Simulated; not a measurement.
BH2OF: several calculations on one system

### Relaxation

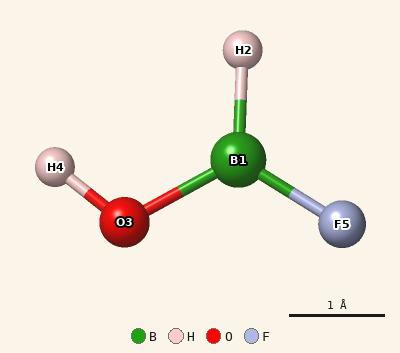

BH$_{2}$OF, before the relaxation. Style: ball-and-stick. Shown at a tilt.

The run was meant to prepare an end point of a later path (reaction) calculation, from a guessed geometry; whether the relaxed structure still is that end point isn't judged here.

These are results of an electronic-structure code, RKS PBE0-D4/def2-SVP, not measurements.

The input:
```yaml
crystal:
  periodic: [false, false, false]
  atoms:
    - { symbol: B, position_ang: [0.229372, -0.084743, 0.180238] }
    - { symbol: H, position_ang: [0.186526, -0.125182, 1.371166] }
    - { symbol: O, position_ang: [1.388423, -0.381078, -0.481702] }
    - { symbol: H, position_ang: [2.09946, -0.601832, 0.127597] }
    - { symbol: F, position_ang: [-0.829481, 0.240936, -0.535499] }
basis:
  gaussian: { orbitals: def2-SVP }
hamiltonian:
  xc: pbe0
  dispersion: d4
relax:
  f_tol: 0.03
  max_steps: 50
output:
  orbitals: {}
```

Command:
```bash
dft run input.yaml --threads 1 --pin off --max-ram 2048MiB --backend cpu --events-out ev --progress --plain --runs-dir out
```

Where does the relaxation end?

After 3 accepted moves (4 points after the start) the energy has fallen by 0.023 eV. The largest force component goes from 1.1 to 0.014 eV/Å. The line search rejected the trial step at point 2 of the run, counted from 0. The atom that moves furthest after the best rigid fit is H2 (0.039 Å). Largest moves by element: H 0.039 Å, B 0.019 Å, F 0.016 Å, O 0.010 Å. Some distances before and after: B1–O3 1.367 → 1.344 Å, B1–H2 1.192 → 1.211 Å. Bond angles that change, for instance: H2–B1–O3 120.4° → 123.6°, H2–B1–F5 121.4° → 119.0°.

Final geometry:

```xyz
5

B     0.2470   -0.0903    0.1835
H     0.1536   -0.1163    1.3902
O     1.3795   -0.3768   -0.4802
H     2.1087   -0.6048    0.1036
F    -0.8145    0.2362   -0.5352
```

### Relaxation

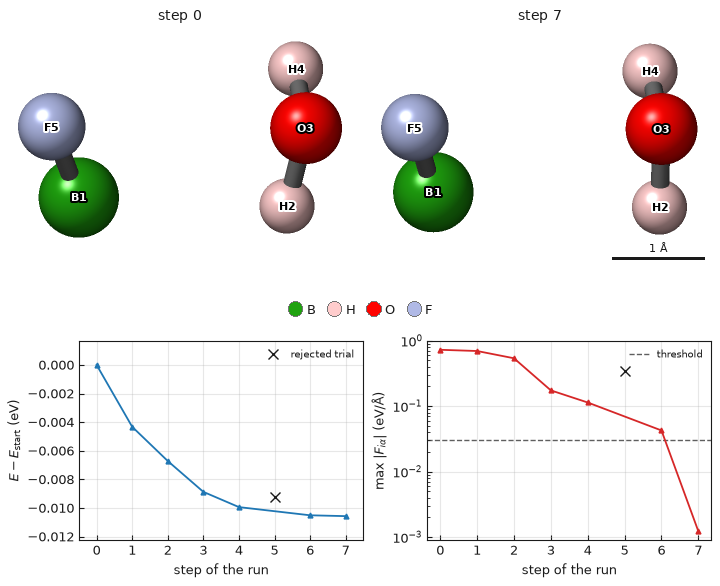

First and last geometry of a relaxation of BH2OF, with the history of the run. A ball-and-stick model, seen from a free direction.

The run was meant to prepare an end point of a later path (reaction) calculation, from a guessed geometry; whether the relaxed structure still is that end point isn't judged here.

Computed with RKS PBE0-D4/def2-SVP.

The input:
```yaml
crystal:
  periodic: [false, false, false]
  atoms:
    - { symbol: B, position_ang: [-0.877899, -0.156762, 0.177061] }
    - { symbol: H, position_ang: [1.302496, 0.002025, 1.144726] }
    - { symbol: O, position_ang: [1.725857, 0.000574, 0.257492] }
    - { symbol: H, position_ang: [1.944604, -0.930762, 0.128684] }
    - { symbol: F, position_ang: [-1.020757, 0.133025, -1.046163] }
basis:
  gaussian: { orbitals: def2-SVP }
hamiltonian:
  xc: pbe0
  dispersion: d4
relax:
  f_tol: 0.03
  max_steps: 50
```

Run as
```bash
dft run input.yaml --threads 1 --pin off --max-ram 2048MiB --backend cpu --events-out ev --progress --plain --runs-dir out
```

Question: What do the curves and the structures tell?

Answer: It converged. H2 moves most after the best rigid fit: 0.14 Å. By element the largest moves are H 0.14 Å, B 0.09 Å, O 0.05 Å, F 0.05 Å. Near-neighbour distances that change, for instance: H2–O3 0.983 → 0.965 Å. Over 6 accepted moves (7 points after the start) the energy falls by 0.011 eV. Largest force component: 0.73 eV/Å at the start, 0.0012 eV/Å at the end. The line search rejected the trial step at point 5 of the run, counted from 0. Cost: 9.6 s on 1 thread of Arm Neoverse V1, on a shared host, peak memory 0.12 GiB.

```json
{"step": "0", "E − E(0), eV": "0.0000", "largest force component, eV/Å": "0.7276", "note": ""}
{"step": "1", "E − E(0), eV": "-0.0043", "largest force component, eV/Å": "0.6969", "note": ""}
{"step": "2", "E − E(0), eV": "-0.0067", "largest force component, eV/Å": "0.5400", "note": ""}
{"step": "3", "E − E(0), eV": "-0.0089", "largest force component, eV/Å": "0.1745", "note": ""}
{"step": "4", "E − E(0), eV": "-0.0099", "largest force component, eV/Å": "0.1139", "note": ""}
{"step": "5", "E − E(0), eV": "-0.0092", "largest force component, eV/Å": "0.3423", "note": "rejected"}
{"step": "6", "E − E(0), eV": "-0.0105", "largest force component, eV/Å": "0.0426", "note": ""}
{"step": "7", "E − E(0), eV": "-0.0106", "largest force component, eV/Å": "0.0012", "note": ""}
```

Limits of the set-up: the start holds two separate molecules, 2.4 Å apart at their closest, whose relative position is a soft coordinate.

### Path

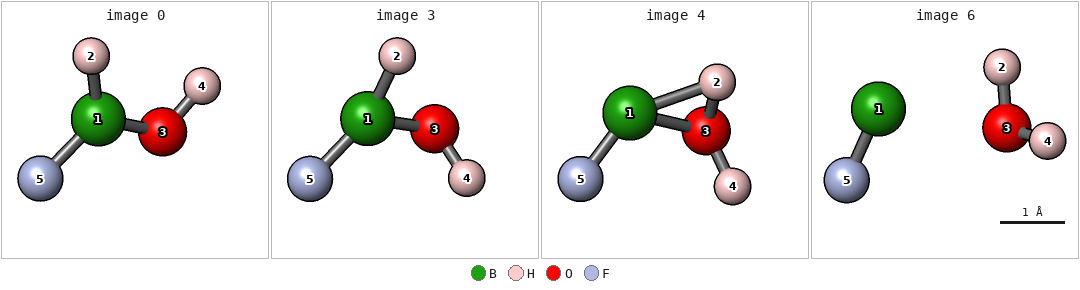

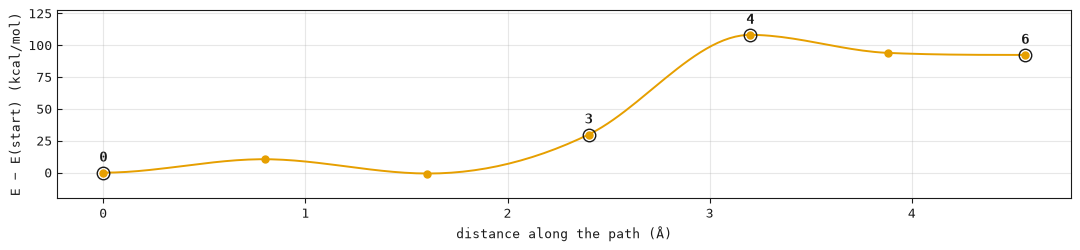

A nudged-elastic-band calculation for BH$_{2}$OF. Images are numbered from 0 (start) to 6 (end). A ball-and-stick model, seen from a free direction.

The calculation used RKS PBE0-D4/def2-SVP. Settings: 5 movable images; climbing image; force threshold 0.05 eV/Å; iteration limit 60; starting path through a guess of the saddle point.

> Read off the barrier and say what moves.

The highest point, image 4, lies 108.2 kcal/mol above the start and 15.7 kcal/mol above the end; the end is at +92.4 kcal/mol relative to the start. Image 2 lies below both ends, at −0.7 kcal/mol, which points to an intermediate minimum that so few images don't resolve. The profile has 2 maxima (images 1, 4) with a dip at image 2 (−0.7 kcal/mol), so the process runs in steps. The path has more than one stage, and so few images may leave a stage unresolved. Breaking: B1–H2 (1.21 → 1.48 at the top → 2.57 Å), B1–O3 (1.34 → 1.57 at the top → 2.59 Å). Forming: H2–O3 (2.25 → 1.13 at the top → 0.97 Å). The band converged in 27 iterations. The largest component of the band force went from 12 to 0.019 eV/Å. The climbing image converged on the top of the path. Its vibrational analysis gives one imaginary mode (1388i cm⁻¹), as a transition state must have.
